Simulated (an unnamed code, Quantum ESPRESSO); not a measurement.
**Mode couplings of Sr (Fm-3m) in a second program**

What λ does ph.x give for Sr (Fm-3m), and how does it hang on the broadening?

Calculated with the unnamed code and Quantum ESPRESSO 7.5; DFT PBE, scalar-relativistic, plane waves, PAW, in the first sound run; inputs show where later runs differ.

### 1. Starting point

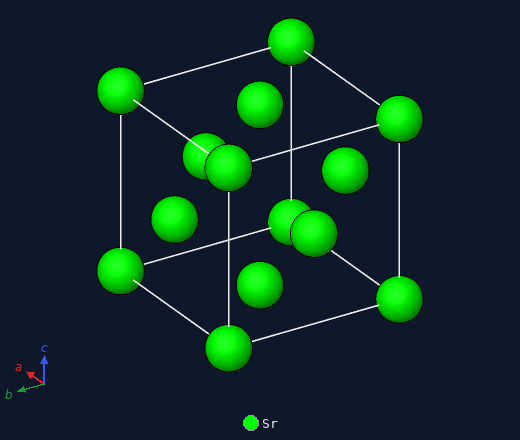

The cell as given, from a free direction (strontium green). This picture shows the conventional cell, with its axes. Some periodic images of atoms are drawn too.

### 2. Relaxation

The structure is brought to rest under this functional.

The input, input.yaml:

```yaml
crystal:
  lattice:
    - [0.0, 3.04235, 3.04235]
    - [3.04235, 0.0, 3.04235]
    - [3.04235, 3.04235, 0.0]
  atoms:
    - { symbol: Sr, position: [0.0, 0.0, 0.0] }
kpoints:
  mp_grid: { grid: [8, 8, 8] }
hamiltonian:
  xc: pbe
scf:
  occupations: { method: gaussian, width: 0.1 }
output:
  forces: true
  stress: true
  eigenvalues: true
relax:
  adjacent_minimum: "off"
  f_tol: 0.005
  max_steps: 80
  cell: { stress_tol: 0.05 }
```

Command:

```sh
$ dft run input.yaml --threads 4 --pin off --max-ram 8192MiB --backend cpu --events-out ev --progress --plain --runs-dir out
```

Numbers of over 12 decimals in the logs are rounded to 6 here.

Output:

```text
[the first part of the log is left out]
  E_local      = -768.695448  (includes V_loc(G=0)·N_el)
  E_nonlocal   = 202.861709
  E_hartree    = 194.362467
  E_xc         = -171.262311
  E_vxc        = -159.296285  (∫ρ·V_xc dr)
  E_paw        = -2694.717083  (= ΣΔE_a)
  E_vpaw       = -40.706580  (= ΣTr[D̂ρ^β])
  E_aug_tail   = -0.000001  (compensation charges beyond the density's cutoff)
  E_ewald      = -548.248459
  E_smearing   = -0.004231  (= −TS)
  E_closure    = 0.000000  (closes the sum)
  Σ components = -3544.228276   (vs F -3544.228276, Δ=0.00e0)
--- Forces (eV/Å), atoms counted from 1 ---
  atom   1  Sr     0.00000000     0.00000000     0.00000000
  max |Σ_I F_I| component: 7.40e-32 eV/Å
--- Stress (GPa, compression-positive) ---
        0.009783      -0.000000       0.000000
        0.000000       0.009783      -0.000000
        0.000000       0.000000       0.009783
  P = ⅓ Tr σ = 0.0098 GPa (0.098 kbar)
--- Band table (eV; the first three rows and the last of 29) ---
  k-point 0: bands = ["-31.4488", "-13.3370", "-13.3370", "-13.3370", "1.4681", "7.4845", "7.4845", "7.4845", "8.9640"]
  k-point 1: bands = ["-31.4467", "-13.3673", "-13.3410", "-13.3410", "1.7190", "7.1144", "7.5913", "7.5913", "8.8279"]
  k-point 2: bands = ["-31.4416", "-13.4394", "-13.3508", "-13.3508", "2.4156", "6.3908", "7.6349", "7.6349", "8.9073"]
  k-point 28: bands = ["-31.4295", "-13.4690", "-13.4690", "-13.4125", "5.1876", "5.7617", "5.7617", "7.3879", "10.3280"]
--- Relaxed structure (3 steps of the walk, 3 accepted, 1 SCFs on fresh bases) ---
  F+E_penalty+E_count = -3544.22827581 eV   max|allowed force component| = 0.000e0 eV/Å   (the final SCF, on the basis selected at the relaxed cell)
  cell:  # Å, volume = 54.5698 Å³
    - [0, 3.010514, 3.010514]
    - [3.010514, 0, 3.010514]
    - [3.010514, 3.010514, 0]
  atoms:
    - { symbol: Sr, position: [0.0, 0.0, 0.0] }
```

It took 2.5 s on 4 threads of Arm Neoverse N1, shared host; peak memory 0.3 GiB.

Relaxation path:

| step | energy less that of the first step (eV) | largest force component (eV/Å) | pressure (GPa) | volume (Å³) |
| --- | --- | --- | --- | --- |
| 1 | 0.0000 | 0.0000 | -0.34 | 56.32 |
| 2 | -0.0010 | 0.0000 | -0.24 | 55.78 |
| 3 | -0.0019 | 0.0000 | 0.01 | 54.57 |
| 4 | -0.0019 | 0.0000 | 0.01 | 54.57 |

The log counts 1 steps on a newly chosen plane-wave basis, not all of them marked here; energy and pressure can jump at such steps.

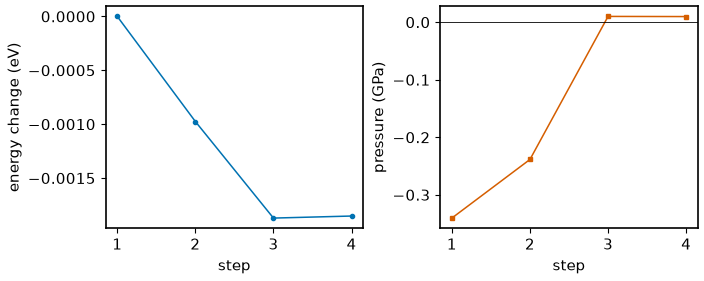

Energy and pressure along the relaxation.

| conventional cell, symmetrised | before | after | change |
| --- | --- | --- | --- |
| a (Å) | 6.085 | 6.021 | -1.0 % |
| b (Å) | 6.085 | 6.021 | -1.0 % |
| c (Å) | 6.085 | 6.021 | -1.0 % |
| volume (Å³/atom) | 56.32 | 54.57 | -3.1 % |

Final coordinates:

```xyz
1
Lattice="0.0000 3.0105 3.0105 3.0105 0.0000 3.0105 3.0105 3.0105 0.0000" Properties=species:S:1:pos:R:3 pbc="T T T"
Sr    0.0000    0.0000    0.0000
```

This step gave:

- pressure: 0.009783 GPa
- volume per atom: 54.57 Å³
- metallic on mesh: yes
- gap on the k-mesh: 0 eV

The largest force is now zero by symmetry and the largest stress component 0.0098 GPa.

### 3. Ground state with pw.x

ph.x needs a tightly converged ground state on the same k mesh; the cell is that of the step before.

This step: DFT PBE, scalar-relativistic, plane waves, GBRV ultrasoft pseudopotentials (Quantum ESPRESSO 7.5).

The input, pw.in:

```
&CONTROL
  calculation = 'scf'
  prefix      = 'x'
  outdir      = './tmp'
  pseudo_dir  = './pseudo'
  tprnfor     = .true.
  tstress     = .true.
/
&SYSTEM
  ibrav       = 0
  nat         = 1
  ntyp        = 1
  ecutwfc     = 45.0
  ecutrho     = 360.0
  occupations = 'smearing'
  smearing    = 'fd'
  degauss     = 0.00734986
  nbnd        = 12
/
&ELECTRONS
  conv_thr    = 1.0d-11
  mixing_beta = 0.5
/
ATOMIC_SPECIES
 Sr     87.6200  Sr.upf
CELL_PARAMETERS angstrom
     0.000000000    3.010514090    3.010514090
     3.010514090    0.000000000    3.010514090
     3.010514090    3.010514090    0.000000000
ATOMIC_POSITIONS crystal
 Sr     0.000000000   0.000000000   0.000000000
K_POINTS automatic
 8 8 8 0 0 0
```

Command:

```sh
$ OMP_NUM_THREADS=1 mpirun -n 4 pw.x -nk 4 -in pw.in > pw.x.log
```

Output:

```text
Program PWSCF v.7.5

     This program is part of the open-source Quantum ESPRESSO suite
     for quantum simulation of materials; please cite
         "P. Giannozzi et al., J. Phys.:Condens. Matter 21 395502 (2009);
         "P. Giannozzi et al., J. Phys.:Condens. Matter 29 465901 (2017);
         "P. Giannozzi et al., J. Chem. Phys. 152 154105 (2020);
     in publications or presentations arising from this work. More details at

     Message from routine setup:
     using ibrav=0 with symmetry is DISCOURAGED, use correct ibrav instead

     G-vector sticks info
     --------------------
     sticks:   dense  smooth     PW     G-vecs:    dense   smooth      PW
     Sum        1615     805    253                42615    15065    2637

     Using Slab Decomposition

     bravais-lattice index     =            0
     lattice parameter (alat)  =       8.0455  a.u.
     unit-cell volume          =     368.2549 (a.u.)^3
     number of atoms/cell      =            1
     number of atomic types    =            1
     number of electrons       =        10.00
     number of Kohn-Sham states=           12
     kinetic-energy cutoff     =      45.0000  Ry
     charge density cutoff     =     360.0000  Ry
     scf convergence threshold =      1.0E-11
     mixing beta               =       0.5000
     number of iterations used =            8  plain     mixing
     Exchange-correlation= SLA  PW   PBE  PBE
                           (   1   4   3   4   0   0   0)

     celldm(1)=   8.045528  celldm(2)=   0.000000  celldm(3)=   0.000000
     celldm(4)=   0.000000  celldm(5)=   0.000000  celldm(6)=   0.000000

     crystal axes: (cart. coord. in units of alat)
               a(1) = (   0.000000   0.707107   0.707107 )
               a(2) = (   0.707107   0.000000   0.707107 )
               a(3) = (   0.707107   0.707107   0.000000 )

     reciprocal axes: (cart. coord. in units 2 pi/alat)
               b(1) = ( -0.707107  0.707107  0.707107 )
               b(2) = (  0.707107 -0.707107  0.707107 )
               b(3) = (  0.707107  0.707107 -0.707107 )

     PseudoPot. # 1 for Sr read from file:
     ./pseudo/Sr.upf
     Pseudo is Ultrasoft + core correction, Zval = 10.0
     Using radial grid of  883 points,  6 beta functions with:
                l(1) =   0
                l(2) =   0
                l(3) =   1
                l(4) =   1
                l(5) =   2
                l(6) =   2
     Q(r) pseudized with  6 coefficients,  rinner =    1.400   1.400   1.400
                                                       1.400   1.400

     atomic species   valence    mass     pseudopotential
     Sr               10.00    87.62000     Sr( 1.00)

     48 Sym. Ops., with inversion, found

   Cartesian axes

     site n.     atom                  positions (alat units)
         1        Sr     tau(   1) = (   0.0000000   0.0000000   0.0000000  )

     number of k points=    29  Fermi-Dirac smearing, width (Ry)=  0.0073
                       cart. coord. in units 2pi/alat
        k(    1) = (   0.0000000   0.0000000   0.0000000), wk =   0.0039062
        k(    2) = (   0.0883883   0.0883883  -0.0883883), wk =   0.0312500
        k(    3) = (   0.1767767   0.1767767  -0.1767767), wk =   0.0312500
        k(    4) = (   0.2651650   0.2651650  -0.2651650), wk =   0.0312500
        k(    5) = (  -0.3535534  -0.3535534   0.3535534), wk =   0.0156250
        k(    6) = (   0.1767767   0.0000000   0.0000000), wk =   0.0234375
        k(    7) = (   0.2651650   0.0883883  -0.0883883), wk =   0.0937500
        k(    8) = (   0.3535534   0.1767767  -0.1767767), wk =   0.0937500
        k(    9) = (  -0.2651650  -0.4419417   0.4419417), wk =   0.0937500
        k(   10) = (  -0.1767767  -0.3535534   0.3535534), wk =   0.0937500
        k(   11) = (  -0.0883883  -0.2651650   0.2651650), wk =   0.0937500
        k(   12) = (   0.0000000  -0.1767767   0.1767767), wk =   0.0468750
        k(   13) = (   0.3535534   0.0000000   0.0000000), wk =   0.0234375
        k(   14) = (   0.4419417   0.0883883  -0.0883883), wk =   0.0937500
        k(   15) = (  -0.1767767  -0.5303301   0.5303301), wk =   0.0937500
        k(   16) = (  -0.0883883  -0.4419417   0.4419417), wk =   0.0937500
[...]
k(   22) = (   0.3535534   0.1767767   0.0000000), wk =   0.0937500
        k(   23) = (  -0.2651650  -0.4419417   0.6187184), wk =   0.1875000
        k(   24) = (  -0.1767767  -0.3535534   0.5303301), wk =   0.0937500
        k(   25) = (  -0.1767767  -0.5303301   0.7071068), wk =   0.0937500
        k(   26) = (  -0.0883883  -0.4419417   0.6187184), wk =   0.1875000
        k(   27) = (   0.0000000  -0.3535534   0.5303301), wk =   0.0937500
        k(   28) = (  -0.7071068   0.1767767  -0.0000000), wk =   0.0468750
        k(   29) = (  -0.7071068   0.3535534   0.0000000), wk =   0.0234375

     Dense  grid:    42615 G-vectors     FFT dimensions: (  50,  50,  50)

     Smooth grid:    15065 G-vectors     FFT dimensions: (  36,  36,  36)

     Initial potential from superposition of free atoms

     starting charge       9.9663, renormalised to      10.0000

     negative rho (up, down):  6.436E-02 0.000E+00
     Starting wfcs are   13 randomized atomic wfcs

     Self-consistent Calculation

     iteration #  1     ecut=    45.00 Ry     beta= 0.50
     Davidson diagonalization with overlap
     ethr =  1.00E-02,  avg # of iterations =  4.9

     Threshold (ethr) on eigenvalues was too large:
     Diagonalizing with lowered threshold

     Davidson diagonalization with overlap
     ethr =  2.04E-04,  avg # of iterations =  2.2

     negative rho (up, down):  6.502E-02 0.000E+00

     total energy              =     -70.14604735 Ry
     estimated scf accuracy    <       0.02076160 Ry

     iteration #  2     ecut=    45.00 Ry     beta= 0.50
     Davidson diagonalization with overlap
     ethr =  2.08E-04,  avg # of iterations =  1.4

     negative rho (up, down):  6.610E-02 0.000E+00

     total energy              =     -70.14677572 Ry
     estimated scf accuracy    <       0.00268452 Ry

     iteration #  3     ecut=    45.00 Ry     beta= 0.50
     Davidson diagonalization with overlap
     ethr =  2.68E-05,  avg # of iterations =  2.2

     negative rho (up, down):  6.688E-02 0.000E+00

     total energy              =     -70.14702120 Ry
     estimated scf accuracy    <       0.00018025 Ry

     iteration #  4     ecut=    45.00 Ry     beta= 0.50
     Davidson diagonalization with overlap
     ethr =  1.80E-06,  avg # of iterations =  4.0

     negative rho (up, down):  6.678E-02 0.000E+00

     total energy              =     -70.14703357 Ry
     estimated scf accuracy    <       0.00000293 Ry

     iteration #  5     ecut=    45.00 Ry     beta= 0.50
     Davidson diagonalization with overlap
     ethr =  2.93E-08,  avg # of iterations =  3.3

     negative rho (up, down):  6.676E-02 0.000E+00

     total energy              =     -70.14703475 Ry
     estimated scf accuracy    <       0.00000045 Ry

     iteration #  6     ecut=    45.00 Ry     beta= 0.50
     Davidson diagonalization with overlap
     ethr =  4.52E-09,  avg # of iterations =  2.0

     negative rho (up, down):  6.677E-02 0.000E+00

     total energy              =     -70.14703481 Ry
     estimated scf accuracy    <          2.9E-09 Ry

     iteration #  7     ecut=    45.00 Ry     beta= 0.50
     Davidson diagonalization with overlap
     ethr =  2.87E-11,  avg # of iterations =  3.9

     negative rho (up, down):  6.676E-02 0.000E+00

     total energy              =     -70.14703481 Ry
     estimated scf accuracy    <          7.9E-10 Ry

     iteration #  8     ecut=    45.00 Ry     beta= 0.50
     Davidson diagonalization with overlap
     ethr =  7.87E-12,  avg # of iterations =  1.0

     negative rho (up, down):  6.676E-02 0.000E+00

     total energy              =     -70.14703481 Ry
     estimated scf accuracy    <          2.4E-10 Ry

     iteration #  9     ecut=    45.00 Ry     beta= 0.50
     Davidson diagonalization with overlap
     ethr =  2.39E-12,  avg # of iterations =  2.0

     negative rho (up, down):  6.676E-02 0.000E+00

     End of self-consistent calculation

          k = 0.0000 0.0000 0.0000 (  1893 PWs)   bands (ev):

   -31.3803 -13.2683 -13.2683 -13.2683   1.5434   7.5624   7.5624   7.5624
     9.0438   9.0438  12.2196  14.2968

          k = 0.0884 0.0884-0.0884 (  1880 PWs)   bands (ev):

   -31.3781 -13.2985 -13.2723 -13.2723   1.7942   7.1917   7.6692   7.6692
     8.9075   8.9075  12.7874  13.3196

          k = 0.1768 0.1768-0.1768 (  1886 PWs)   bands (ev):

   -31.3730 -13.3705 -13.2821 -13.2821   2.4906   6.4672   7.7131   7.7131
     8.9863   8.9863  11.9677  13.7557

          k = 0.2652 0.2652-0.2652 (  1880 PWs)   bands (ev):

   -31.3679 -13.4409 -13.2919 -13.2919   3.4413   5.7428   7.5080   7.5080
     9.6338   9.6338  11.1722  12.5507

          k =-0.3536-0.3536 0.3536 (  1892 PWs)   bands (ev):

   -31.3658 -13.4697 -13.2959 -13.2959   4.0802   5.2680   7.4023   7.4023
    10.0951  10.0951  10.8689  11.9243

          k = 0.1768 0.0000 0.0000 (  1884 PWs)   bands (ev):

   -31.3774 -13.2977 -13.2791 -13.2791   1.8773   7.1055   7.7260   7.7260
     8.4716   9.1737  13.0618  13.7937

          k = 0.2652 0.0884-0.0884 (  1892 PWs)   bands (ev):

   -31.3733 -13.3509 -13.2907 -13.2877   2.4257   6.5851   7.6304   7.8685
     8.3698   9.3212  12.7728  14.0371

          k = 0.3536 0.1768-0.1768 (  1887 PWs)   bands (ev):

   -31.3682 -13.4178 -13.3011 -13.3005   3.3122   5.9521   7.2123   7.7647
     9.0729   9.8110  11.5618  13.2112

          k =-0.2652-0.4419 0.4419 (  1876 PWs)   bands (ev):

   -31.3651 -13.4572 -13.3138 -13.3026   4.2053   5.3263   7.0484   7.6074
     9.8926  10.1199  10.6993  12.6230

          k =-0.1768-0.3536 0.3536 (  1881 PWs)   bands (ev):

   -31.3658 -13.4478 -13.3178 -13.2959   3.9522   5.5402   7.0485   7.6275
     9.5116  10.2577  10.8804  12.7406

          k =-0.0884-0.2652 0.2652 (  1884 PWs)   bands (ev):

   -31.3699 -13.3959 -13.3095 -13.2843   2.9945   6.2112   7.2575   7.8681
     8.6663   9.7277  11.9469  13.5662

          k = 0.0000-0.1768 0.1768 (  1895 PWs)   bands (ev):

   -31.3750 -13.3338 -13.2908 -13.2745   2.1953   6.7976   7.5876   7.9063
     8.4537   9.1713  12.8777  13.6229

          k = 0.3536 0.0000 0.0000 (  1876 PWs)   bands (ev):

   -31.3707 -13.3664 -13.3051 -13.3051   2.7943   6.3216   7.3267   8.2397
     8.2397   9.5169  13.7873  13.7873

          k = 0.4419 0.0884-0.0884 (  1888 PWs)   bands (ev):

   -31.3666 -13.4089 -13.3225 -13.3167   3.5177   5.9622   6.7550   8.3806
     8.8477   9.9014  11.9427  13.1107

          k =-0.1768-0.5303 0.5303 (  1872 PWs)   bands (ev):

   -31.3634 -13.4352 -13.3484 -13.3189   4.4337   5.5165   6.4602   8.2046
     9.4913  10.1870  10.6356  12.9185

          k =-0.0884-0.4419 0.4419 (  1869 PWs)   bands (ev):

   -31.3631 -13.4297 -13.3681 -13.3103   4.7569   5.4153   6.3058   8.0599
     9.5731   9.6027  11.1923  12.6435

          k = 0.0000-0.3536 0.3536 (  1883 PWs)   bands (ev):

[...]
k = 0.5303-0.0000 0.0000 (  1872 PWs)   bands (ev):

[...]
k =-0.0884-0.6187 0.6187 (  1869 PWs)   bands (ev):

[...]
k = 0.0000-0.5303 0.5303 (  1878 PWs)   bands (ev):

[...]
k =-0.7071 0.0000 0.0000 (  1868 PWs)   bands (ev):

[...]
k = 0.3536 0.1768 0.0000 (  1889 PWs)   bands (ev):

   -31.3692 -13.3880 -13.3191 -13.2947   3.0749   6.2313   7.0391   8.2050
     8.4007   9.7957  12.3146  13.6863

          k =-0.2652-0.4419 0.6187 (  1880 PWs)   bands (ev):

   -31.3651 -13.4258 -13.3414 -13.3063   3.9955   5.7838   6.5860   7.9946
     9.1415  10.3312  11.0029  13.0072

          k =-0.1768-0.3536 0.5303 (  1868 PWs)   bands (ev):

   -31.3634 -13.4420 -13.3484 -13.3127   4.7526   5.2203   6.5479   7.8674
     9.5575  10.3484  10.4962  13.1318

          k =-0.1768-0.5303 0.7071 (  1863 PWs)   bands (ev):

   -31.3635 -13.4278 -13.3473 -13.3268   4.2291   5.7845   6.2998   8.5152
     9.2590  10.3623  10.9750  12.0894

          k =-0.0884-0.4419 0.6187 (  1867 PWs)   bands (ev):

   -31.3618 -13.4235 -13.3768 -13.3314   5.0220   5.5246   6.0846   8.0279
     9.5927  10.4262  10.6179  11.9455

          k = 0.0000-0.3536 0.5303 (  1873 PWs)   bands (ev):

   -31.3625 -13.4127 -13.3863 -13.3211   4.8518   5.7980   5.8971   8.0044
     9.5270   9.7876  11.4981  11.8546

          k =-0.7071 0.1768-0.0000 (  1872 PWs)   bands (ev):

   -31.3611 -13.4410 -13.3589 -13.3427   4.8421   5.6212   6.1176   8.4930
    10.4040  10.5597  10.5862  10.6225

          k =-0.7071 0.3536 0.0000 (  1888 PWs)   bands (ev):

   -31.3611 -13.4001 -13.4001 -13.3436   5.2644   5.8370   5.8370   7.4649
    10.4067  10.6148  10.7370  10.7370

     the Fermi energy is     5.1668 ev

!    total energy              =     -70.14703481 Ry
     estimated scf accuracy    <          1.1E-12 Ry
     smearing contrib. (-TS)   =      -0.00287520 Ry
     internal energy E=F+TS    =     -70.14415961 Ry

     The total energy is F=E-TS. E is the sum of the following terms:
     one-electron contribution =     -25.47526785 Ry
     hartree contribution      =      13.75817409 Ry
     xc contribution           =     -18.13154734 Ry
     ewald contribution        =     -40.29551851 Ry

     convergence has been achieved in   9 iterations

     negative rho (up, down):  6.676E-02 0.000E+00

     Forces acting on atoms (cartesian axes, Ry/au):

     atom    1 type  1   force =     0.00000000    0.00000000    0.00000000

     Total force =     0.000000     Total SCF correction =     0.000000

     Computing stress (Cartesian axis) and pressure

     negative rho (up, down):  6.676E-02 0.000E+00
          total   stress  (Ry/bohr**3)                   (kbar)     P=        1.05
   0.00000711   0.00000000   0.00000000            1.05        0.00        0.00
   0.00000000   0.00000711   0.00000000            0.00        1.05        0.00
   0.00000000   0.00000000   0.00000711            0.00        0.00        1.05

     Writing all to output data dir ./tmp/x.save/ :
     XML data file, charge density, pseudopotentials, collected wavefunctions

   JOB DONE.
```

This step gave:

```yaml
pressure: 0.1050 GPa
```

With these potentials, mesh and smearing the cell is at 0.11 GPa.

(Part 1 of 4 ends here.)

[Logs are printed without paths, hosts, clocks, repeated set-up lines and the standing remarks that a program may print on its own settings, such as how far it seeks lower states.]

[Hosts, paths, dates, database ids (printed as entryN), source tags and the programs' standing remarks are cut or masked in the printed files.]
